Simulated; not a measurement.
Run report: BHF₂, molecular dynamics (part 1 of 3)

System: BHF₂.
Method: RKS r2SCANh-D4/def2-SVP.

It belongs to a series of runs on one base structure; here: dynamics from the start.

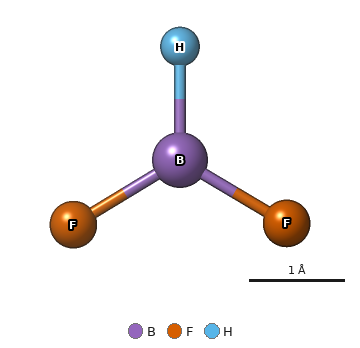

*The input geometry (ball-and-stick view, seen on its broad side).*

Bond lengths as drawn: B–F 1.31 Å and B–H 1.20 Å.

Key numbers:

```tsv
quantity	value
outcome	finished
mean temperature over the second half	152 K
trajectory	250 steps, 125 fs
ensemble	nve
temperature in the input	300.0 K
time step	0.5 fs
potential energy (last step)	−6121.4182 eV
mean-field energy (last step)	−6121.4113 eV
largest force (length of the vector) (last step)	1.402 eV/Å
hardware	1 thread of Arm Neoverse V1, 24 GiB of memory available, shared host
wall time	4.8 min
peak memory	0.095 GiB
```

Remarks:

So short a trajectory is not equilibrated.

Input file:
```yaml
crystal:
  periodic: [false, false, false]
  atoms:
    - { symbol: B, position_ang: [-0.005167, 0.0, -0.002986] }
    - { symbol: F, position_ang: [0.017981, 0.0, 1.309491] }
    - { symbol: F, position_ang: [1.14305, 0.0, -0.639173] }
    - { symbol: H, position_ang: [-1.043264, 0.0, -0.602332] }
basis:
  gaussian: { orbitals: def2-SVP }
hamiltonian:
  xc: r2scanh
  dispersion: d4
md:
  timestep: 0.5
  n_steps: 250
  ensemble: nve
  temperature: 300.0
  initial_velocities: maxwell_boltzmann
  seed: 893288
```

Launch command:
```bash
dft run input.yaml --threads 1 --pin off --max-ram 2048MiB --backend cpu --events-out ev --progress --plain --runs-dir out
```

The program's output:
```
Engine: dft, aarch64-unknown-linux-gnu
Functional definition: r2SCANh
  parameter a = 0.1
  parameter k0 = 0.174
  parameter k1 = 0.065
  parameter a1 = 4.9479
  exchange = (1 - a)*r2scan_x(k0 = k0, k1 = k1, a1 = a1) + a*exact_x
  correlation = r2scan_c
496 factors; integrals over basis functions are off by at most 4.7e-4 eV
mean field evaluation 1: about -6120.1375 eV, gradient 3.0e1 eV
mean field evaluation 2: about -6118.9590 eV, gradient 4.2e1 eV
mean field evaluation 4: about -6121.4335 eV, gradient 2.8e-1 eV
mean field evaluation 8: about -6121.4380 eV, gradient 3.2e-3 eV
mean field -6121.43804327 eV, -224.9586988303 hartree, gradient 6.4e-6 eV, S^2 0.000000; 0 other end points of the search recorded, 0 dependent functions left out
the calculation of the forces begins
reference -6121.43804952 eV, -224.9586990600 hartree; 12, 12 occupied and 35, 35 virtual orbitals, 496 factors
md step     0: t =     0.00 fs  T =   300.0 K  F+E_penalty+E_count = -6121.44500223 eV  E_kin = 0.077556 eV  conserved = -6121.36744623 eV  (23 SCF iters)
these checks for a lower state are left out or cut short: starts, cluster_reference, orbital_swaps, neighbouring_geometries, increment
496 factors; integrals over basis functions are off by at most 4.5e-4 eV
mean field evaluation 16: about -6121.4313 eV, gradient 9.7e-4 eV
mean field -6121.43575934 eV, -224.9586148975 hartree, gradient 4.2e-5 eV, S^2 0.000000; 0 other end points of the search recorded, 0 dependent functions left out
the calculation of the forces begins
reference -6121.43576559 eV, -224.9586151271 hartree; 12, 12 occupied and 35, 35 virtual orbitals, 496 factors
md step     1: t =     0.50 fs  T =   291.2 K  F+E_penalty+E_count = -6121.44270641 eV  E_kin = 0.075280 eV  conserved = -6121.36742684 eV  (23 SCF iters)
[... from here on the SCF iterations and repeated set-up lines of each step are left out, up to the last step ...]
md step     2: t =     1.00 fs  T =   266.4 K  F+E_penalty+E_count = -6121.43622702 eV  E_kin = 0.068877 eV  conserved = -6121.36734979 eV  (23 SCF iters)
md step     3: t =     1.50 fs  T =   230.5 K  F+E_penalty+E_count = -6121.42680855 eV  E_kin = 0.059577 eV  conserved = -6121.36723120 eV  (23 SCF iters)
md step     4: t =     2.00 fs  T =   190.4 K  F+E_penalty+E_count = -6121.41632892 eV  E_kin = 0.049226 eV  conserved = -6121.36710296 eV  (23 SCF iters)
md step     5: t =     2.50 fs  T =   154.0 K  F+E_penalty+E_count = -6121.40680215 eV  E_kin = 0.039799 eV  conserved = -6121.36700298 eV  (24 SCF iters)
md step     6: t =     3.00 fs  T =   127.0 K  F+E_penalty+E_count = -6121.39979511 eV  E_kin = 0.032835 eV  conserved = -6121.36696034 eV  (20 SCF iters)
md step     7: t =     3.50 fs  T =   112.2 K  F+E_penalty+E_count = -6121.39598284 eV  E_kin = 0.029000 eV  conserved = -6121.36698267 eV  (20 SCF iters)
md step     8: t =     4.00 fs  T =   108.2 K  F+E_penalty+E_count = -6121.39503017 eV  E_kin = 0.027977 eV  conserved = -6121.36705336 eV  (20 SCF iters)
md step     9: t =     4.50 fs  T =   111.0 K  F+E_penalty+E_count = -6121.39584115 eV  E_kin = 0.028701 eV  conserved = -6121.36714037 eV  (21 SCF iters)
md step    10: t =     5.00 fs  T =   115.4 K  F+E_penalty+E_count = -6121.39704689 eV  E_kin = 0.029836 eV  conserved = -6121.36721091 eV  (21 SCF iters)
md step    11: t =     5.50 fs  T =   117.1 K  F+E_penalty+E_count = -6121.39751241 eV  E_kin = 0.030269 eV  conserved = -6121.36724377 eV  (21 SCF iters)
md step    12: t =     6.00 fs  T =   113.9 K  F+E_penalty+E_count = -6121.39667454 eV  E_kin = 0.029440 eV  conserved = -6121.36723407 eV  (20 SCF iters)
md step    13: t =     6.50 fs  T =   106.1 K  F+E_penalty+E_count = -6121.39463202 eV  E_kin = 0.027441 eV  conserved = -6121.36719074 eV  (20 SCF iters)
md step    14: t =     7.00 fs  T =    96.3 K  F+E_penalty+E_count = -6121.39201973 eV  E_kin = 0.024890 eV  conserved = -6121.36713021 eV  (20 SCF iters)
md step    15: t =     7.50 fs  T =    87.8 K  F+E_penalty+E_count = -6121.38975896 eV  E_kin = 0.022689 eV  conserved = -6121.36707016 eV  (20 SCF iters)
md step    16: t =     8.00 fs  T =    84.2 K  F+E_penalty+E_count = -6121.38877997 eV  E_kin = 0.021755 eV  conserved = -6121.36702532 eV  (20 SCF iters)
md step    17: t =     8.50 fs  T =    88.1 K  F+E_penalty+E_count = -6121.38978434 eV  E_kin = 0.022779 eV  conserved = -6121.36700557 eV  (20 SCF iters)
md step    18: t =     9.00 fs  T =   100.8 K  F+E_penalty+E_count = -6121.39308218 eV  E_kin = 0.026067 eV  conserved = -6121.36701546 eV  (19 SCF iters)
md step    19: t =     9.50 fs  T =   121.7 K  F+E_penalty+E_count = -6121.39851377 eV  E_kin = 0.031459 eV  conserved = -6121.36705461 eV  (20 SCF iters)
md step    20: t =    10.00 fs  T =   148.3 K  F+E_penalty+E_count = -6121.40545310 eV  E_kin = 0.038335 eV  conserved = -6121.36711810 eV  (23 SCF iters)
md step    21: t =    10.50 fs  T =   176.7 K  F+E_penalty+E_count = -6121.41288777 eV  E_kin = 0.045691 eV  conserved = -6121.36719670 eV  (22 SCF iters)
md step    22: t =    11.00 fs  T =   202.3 K  F+E_penalty+E_count = -6121.41956992 eV  E_kin = 0.052293 eV  conserved = -6121.36727723 eV  (22 SCF iters)
md step    23: t =    11.50 fs  T =   220.0 K  F+E_penalty+E_count = -6121.42423068 eV  E_kin = 0.056887 eV  conserved = -6121.36734354 eV  (22 SCF iters)
md step    24: t =    12.00 fs  T =   226.1 K  F+E_penalty+E_count = -6121.42583956 eV  E_kin = 0.058461 eV  conserved = -6121.36737875 eV  (22 SCF iters)
md step    25: t =    12.50 fs  T =   218.6 K  F+E_penalty+E_count = -6121.42386950 eV  E_kin = 0.056500 eV  conserved = -6121.36736931 eV  (23 SCF iters)
md step    26: t =    13.00 fs  T =   198.0 K  F+E_penalty+E_count = -6121.41850266 eV  E_kin = 0.051192 eV  conserved = -6121.36731044 eV  (23 SCF iters)
md step    27: t =    13.50 fs  T =   168.2 K  F+E_penalty+E_count = -6121.41069362 eV  E_kin = 0.043483 eV  conserved = -6121.36721108 eV  (23 SCF iters)
md step    28: t =    14.00 fs  T =   135.1 K  F+E_penalty+E_count = -6121.40201950 eV  E_kin = 0.034925 eV  conserved = -6121.36709469 eV  (23 SCF iters)
md step    29: t =    14.50 fs  T =   105.7 K  F+E_penalty+E_count = -6121.39430960 eV  E_kin = 0.027316 eV  conserved = -6121.36699365 eV  (21 SCF iters)
md step    30: t =    15.00 fs  T =    85.9 K  F+E_penalty+E_count = -6121.38914392 eV  E_kin = 0.022206 eV  conserved = -6121.36693790 eV  (21 SCF iters)
md step    31: t =    15.50 fs  T =    79.1 K  F+E_penalty+E_count = -6121.38739453 eV  E_kin = 0.020452 eV  conserved = -6121.36694255 eV  (20 SCF iters)
md step    32: t =    16.00 fs  T =    85.1 K  F+E_penalty+E_count = -6121.38899422 eV  E_kin = 0.021993 eV  conserved = -6121.36700146 eV  (21 SCF iters)
md step    33: t =    16.50 fs  T =   100.3 K  F+E_penalty+E_count = -6121.39302852 eV  E_kin = 0.025938 eV  conserved = -6121.36709057 eV  (21 SCF iters)
md step    34: t =    17.00 fs  T =   119.6 K  F+E_penalty+E_count = -6121.39810178 eV  E_kin = 0.030923 eV  conserved = -6121.36717890 eV  (20 SCF iters)
md step    35: t =    17.50 fs  T =   137.6 K  F+E_penalty+E_count = -6121.40281360 eV  E_kin = 0.035573 eV  conserved = -6121.36724082 eV  (24 SCF iters)
md step    36: t =    18.00 fs  T =   150.5 K  F+E_penalty+E_count = -6121.40616023 eV  E_kin = 0.038897 eV  conserved = -6121.36726360 eV  (24 SCF iters)
md step    37: t =    18.50 fs  T =   156.6 K  F+E_penalty+E_count = -6121.40774209 eV  E_kin = 0.040494 eV  conserved = -6121.36724847 eV  (24 SCF iters)
md step    38: t =    19.00 fs  T =   156.9 K  F+E_penalty+E_count = -6121.40775711 eV  E_kin = 0.040551 eV  conserved = -6121.36720648 eV  (24 SCF iters)
md step    39: t =    19.50 fs  T =   153.5 K  F+E_penalty+E_count = -6121.40683654 eV  E_kin = 0.039684 eV  conserved = -6121.36715297 eV  (24 SCF iters)
md step    40: t =    20.00 fs  T =   149.7 K  F+E_penalty+E_count = -6121.40580760 eV  E_kin = 0.038705 eV  conserved = -6121.36710288 eV  (24 SCF iters)
md step    41: t =    20.50 fs  T =   148.5 K  F+E_penalty+E_count = -6121.40545583 eV  E_kin = 0.038388 eV  conserved = -6121.36706796 eV  (21 SCF iters)
md step    42: t =    21.00 fs  T =   151.9 K  F+E_penalty+E_count = -6121.40633393 eV  E_kin = 0.039278 eV  conserved = -6121.36705568 eV  (23 SCF iters)
md step    43: t =    21.50 fs  T =   160.8 K  F+E_penalty+E_count = -6121.40863817 eV  E_kin = 0.041569 eV  conserved = -6121.36706900 eV  (22 SCF iters)
md step    44: t =    22.00 fs  T =   174.3 K  F+E_penalty+E_count = -6121.41215766 eV  E_kin = 0.045051 eV  conserved = -6121.36710664 eV  (22 SCF iters)
md step    45: t =    22.50 fs  T =   190.0 K  F+E_penalty+E_count = -6121.41629481 eV  E_kin = 0.049132 eV  conserved = -6121.36716318 eV  (23 SCF iters)
md step    46: t =    23.00 fs  T =   204.7 K  F+E_penalty+E_count = -6121.42015476 eV  E_kin = 0.052926 eV  conserved = -6121.36722919 eV  (23 SCF iters)
md step    47: t =    23.50 fs  T =   214.3 K  F+E_penalty+E_count = -6121.42270058 eV  E_kin = 0.055409 eV  conserved = -6121.36729159 eV  (23 SCF iters)
md step    48: t =    24.00 fs  T =   215.2 K  F+E_penalty+E_count = -6121.42296516 eV  E_kin = 0.055630 eV  conserved = -6121.36733502 eV  (24 SCF iters)
md step    49: t =    24.50 fs  T =   204.8 K  F+E_penalty+E_count = -6121.42029528 eV  E_kin = 0.052951 eV  conserved = -6121.36734469 eV  (24 SCF iters)
md step    50: t =    25.00 fs  T =   182.9 K  F+E_penalty+E_count = -6121.41458160 eV  E_kin = 0.047271 eV  conserved = -6121.36731067 eV  (24 SCF iters)
md step    51: t =    25.50 fs  T =   151.5 K  F+E_penalty+E_count = -6121.40640526 eV  E_kin = 0.039172 eV  conserved = -6121.36723316 eV  (24 SCF iters)
md step    52: t =    26.00 fs  T =   115.6 K  F+E_penalty+E_count = -6121.39702331 eV  E_kin = 0.029897 eV  conserved = -6121.36712592 eV  (21 SCF iters)
md step    53: t =    26.50 fs  T =    81.7 K  F+E_penalty+E_count = -6121.38814456 eV  E_kin = 0.021130 eV  conserved = -6121.36701497 eV  (20 SCF iters)
md step    54: t =    27.00 fs  T =    56.4 K  F+E_penalty+E_count = -6121.38152044 eV  E_kin = 0.014589 eV  conserved = -6121.36693134 eV  (20 SCF iters)
md step    55: t =    27.50 fs  T =    44.7 K  F+E_penalty+E_count = -6121.37846505 eV  E_kin = 0.011565 eV  conserved = -6121.36689956 eV  (20 SCF iters)
md step    56: t =    28.00 fs  T =    48.6 K  F+E_penalty+E_count = -6121.37947886 eV  E_kin = 0.012551 eV  conserved = -6121.36692745 eV  (20 SCF iters)
md step    57: t =    28.50 fs  T =    66.2 K  F+E_penalty+E_count = -6121.38412842 eV  E_kin = 0.017125 eV  conserved = -6121.36700302 eV  (20 SCF iters)
md step    58: t =    29.00 fs  T =    93.3 K  F+E_penalty+E_count = -6121.39122887 eV  E_kin = 0.024129 eV  conserved = -6121.36710024 eV  (20 SCF iters)
md step    59: t =    29.50 fs  T =   124.0 K  F+E_penalty+E_count = -6121.39924327 eV  E_kin = 0.032053 eV  conserved = -6121.36719019 eV  (20 SCF iters)
md step    60: t =    30.00 fs  T =   152.7 K  F+E_penalty+E_count = -6121.40673134 eV  E_kin = 0.039480 eV  conserved = -6121.36725149 eV  (23 SCF iters)
md step    61: t =    30.50 fs  T =   175.7 K  F+E_penalty+E_count = -6121.41268916 eV  E_kin = 0.045414 eV  conserved = -6121.36727536 eV  (21 SCF iters)
md step    62: t =    31.00 fs  T =   191.2 K  F+E_penalty+E_count = -6121.41669685 eV  E_kin = 0.049432 eV  conserved = -6121.36726505 eV  (22 SCF iters)
md step    63: t =    31.50 fs  T =   199.8 K  F+E_penalty+E_count = -6121.41887918 eV  E_kin = 0.051648 eV  conserved = -6121.36723143 eV  (22 SCF iters)
md step    64: t =    32.00 fs  T =   203.3 K  F+E_penalty+E_count = -6121.41974158 eV  E_kin = 0.052553 eV  conserved = -6121.36718811 eV  (23 SCF iters)
md step    65: t =    32.50 fs  T =   204.3 K  F+E_penalty+E_count = -6121.41995716 eV  E_kin = 0.052809 eV  conserved = -6121.36714767 eV  (23 SCF iters)
md step    66: t =    33.00 fs  T =   205.2 K  F+E_penalty+E_count = -6121.42016413 eV  E_kin = 0.053044 eV  conserved = -6121.36711967 eV  (23 SCF iters)
md step    67: t =    33.50 fs  T =   207.7 K  F+E_penalty+E_count = -6121.42080869 eV  E_kin = 0.053699 eV  conserved = -6121.36710992 eV  (23 SCF iters)
md step    68: t =    34.00 fs  T =   212.5 K  F+E_penalty+E_count = -6121.42204735 eV  E_kin = 0.054927 eV  conserved = -6121.36712049 eV  (22 SCF iters)
md step    69: t =    34.50 fs  T =   218.8 K  F+E_penalty+E_count = -6121.42371138 eV  E_kin = 0.056562 eV  conserved = -6121.36714983 eV  (22 SCF iters)
md step    70: t =    35.00 fs  T =   224.9 K  F+E_penalty+E_count = -6121.42533213 eV  E_kin = 0.058139 eV  conserved = -6121.36719282 eV  (22 SCF iters)
md step    71: t =    35.50 fs  T =   228.2 K  F+E_penalty+E_count = -6121.42622617 eV  E_kin = 0.058985 eV  conserved = -6121.36724078 eV  (22 SCF iters)
md step    72: t =    36.00 fs  T =   225.7 K  F+E_penalty+E_count = -6121.42563789 eV  E_kin = 0.058356 eV  conserved = -6121.36728199 eV  (22 SCF iters)
md step    73: t =    36.50 fs  T =   215.2 K  F+E_penalty+E_count = -6121.42292935 eV  E_kin = 0.055626 eV  conserved = -6121.36730316 eV  (22 SCF iters)
md step    74: t =    37.00 fs  T =   195.3 K  F+E_penalty+E_count = -6121.41779062 eV  E_kin = 0.050498 eV  conserved = -6121.36729246 eV  (22 SCF iters)
md step    75: t =    37.50 fs  T =   167.0 K  F+E_penalty+E_count = -6121.41042188 eV  E_kin = 0.043178 eV  conserved = -6121.36724382 eV  (23 SCF iters)
md step    76: t =    38.00 fs  T =   133.3 K  F+E_penalty+E_count = -6121.40162026 eV  E_kin = 0.034459 eV  conserved = -6121.36716138 eV  (23 SCF iters)
md step    77: t =    38.50 fs  T =    99.2 K  F+E_penalty+E_count = -6121.39270463 eV  E_kin = 0.025643 eV  conserved = -6121.36706172 eV  (21 SCF iters)
md step    78: t =    39.00 fs  T =    70.7 K  F+E_penalty+E_count = -6121.38525049 eV  E_kin = 0.018280 eV  conserved = -6121.36697092 eV  (21 SCF iters)
md step    79: t =    39.50 fs  T =    53.3 K  F+E_penalty+E_count = -6121.38068309 eV  E_kin = 0.013767 eV  conserved = -6121.36691631 eV  (20 SCF iters)
md step    80: t =    40.00 fs  T =    50.1 K  F+E_penalty+E_count = -6121.37985607 eV  E_kin = 0.012940 eV  conserved = -6121.36691572 eV  (20 SCF iters)
md step    81: t =    40.50 fs  T =    61.1 K  F+E_penalty+E_count = -6121.38277810 eV  E_kin = 0.015808 eV  conserved = -6121.36696965 eV  (21 SCF iters)
md step    82: t =    41.00 fs  T =    83.3 K  F+E_penalty+E_count = -6121.38860475 eV  E_kin = 0.021544 eV  conserved = -6121.36706090 eV  (20 SCF iters)
md step    83: t =    41.50 fs  T =   111.2 K  F+E_penalty+E_count = -6121.39590071 eV  E_kin = 0.028739 eV  conserved = -6121.36716196 eV  (20 SCF iters)
md step    84: t =    42.00 fs  T =   138.5 K  F+E_penalty+E_count = -6121.40306282 eV  E_kin = 0.035817 eV  conserved = -6121.36724584 eV  (23 SCF iters)
md step    85: t =    42.50 fs  T =   160.3 K  F+E_penalty+E_count = -6121.40874081 eV  E_kin = 0.041446 eV  conserved = -6121.36729475 eV  (23 SCF iters)
md step    86: t =    43.00 fs  T =   173.4 K  F+E_penalty+E_count = -6121.41212210 eV  E_kin = 0.044819 eV  conserved = -6121.36730342 eV  (23 SCF iters)
md step    87: t =    43.50 fs  T =   177.0 K  F+E_penalty+E_count = -6121.41302436 eV  E_kin = 0.045747 eV  conserved = -6121.36727752 eV  (23 SCF iters)
md step    88: t =    44.00 fs  T =   172.5 K  F+E_penalty+E_count = -6121.41181697 eV  E_kin = 0.044588 eV  conserved = -6121.36722918 eV  (23 SCF iters)
md step    89: t =    44.50 fs  T =   162.7 K  F+E_penalty+E_count = -6121.40923607 eV  E_kin = 0.042064 eV  conserved = -6121.36717249 eV  (23 SCF iters)
md step    90: t =    45.00 fs  T =   151.0 K  F+E_penalty+E_count = -6121.40616289 eV  E_kin = 0.039043 eV  conserved = -6121.36712029 eV  (23 SCF iters)
md step    91: t =    45.50 fs  T =   140.6 K  F+E_penalty+E_count = -6121.40341743 eV  E_kin = 0.036335 eV  conserved = -6121.36708238 eV  (23 SCF iters)
md step    92: t =    46.00 fs  T =   133.6 K  F+E_penalty+E_count = -6121.40159801 eV  E_kin = 0.034533 eV  conserved = -6121.36706492 eV  (23 SCF iters)
md step    93: t =    46.50 fs  T =   131.2 K  F+E_penalty+E_count = -6121.40097993 eV  E_kin = 0.033910 eV  conserved = -6121.36707020 eV  (22 SCF iters)
md step    94: t =    47.00 fs  T =   133.0 K  F+E_penalty+E_count = -6121.40147754 eV  E_kin = 0.034381 eV  conserved = -6121.36709664 eV  (23 SCF iters)
md step    95: t =    47.50 fs  T =   137.4 K  F+E_penalty+E_count = -6121.40267137 eV  E_kin = 0.035533 eV  conserved = -6121.36713864 eV  (23 SCF iters)
md step    96: t =    48.00 fs  T =   142.0 K  F+E_penalty+E_count = -6121.40390112 eV  E_kin = 0.036714 eV  conserved = -6121.36718667 eV  (23 SCF iters)
md step    97: t =    48.50 fs  T =   143.9 K  F+E_penalty+E_count = -6121.40442111 eV  E_kin = 0.037193 eV  conserved = -6121.36722803 eV  (23 SCF iters)
md step    98: t =    49.00 fs  T =   140.6 K  F+E_penalty+E_count = -6121.40360363 eV  E_kin = 0.036355 eV  conserved = -6121.36724883 eV  (23 SCF iters)
md step    99: t =    49.50 fs  T =   131.2 K  F+E_penalty+E_count = -6121.40115601 eV  E_kin = 0.033918 eV  conserved = -6121.36723760 eV  (23 SCF iters)
md step   100: t =    50.00 fs  T =   116.4 K  F+E_penalty+E_count = -6121.39729400 eV  E_kin = 0.030104 eV  conserved = -6121.36719004 eV  (21 SCF iters)
md step   101: t =    50.50 fs  T =    99.4 K  F+E_penalty+E_count = -6121.39279896 eV  E_kin = 0.025686 eV  conserved = -6121.36711320 eV  (21 SCF iters)
md step   102: t =    51.00 fs  T =    84.6 K  F+E_penalty+E_count = -6121.38889753 eV  E_kin = 0.021871 eV  conserved = -6121.36702651 eV  (21 SCF iters)
md step   103: t =    51.50 fs  T =    77.4 K  F+E_penalty+E_count = -6121.38695453 eV  E_kin = 0.019997 eV  conserved = -6121.36695708 eV  (20 SCF iters)
md step   104: t =    52.00 fs  T =    81.7 K  F+E_penalty+E_count = -6121.38805299 eV  E_kin = 0.021123 eV  conserved = -6121.36693017 eV  (20 SCF iters)
```
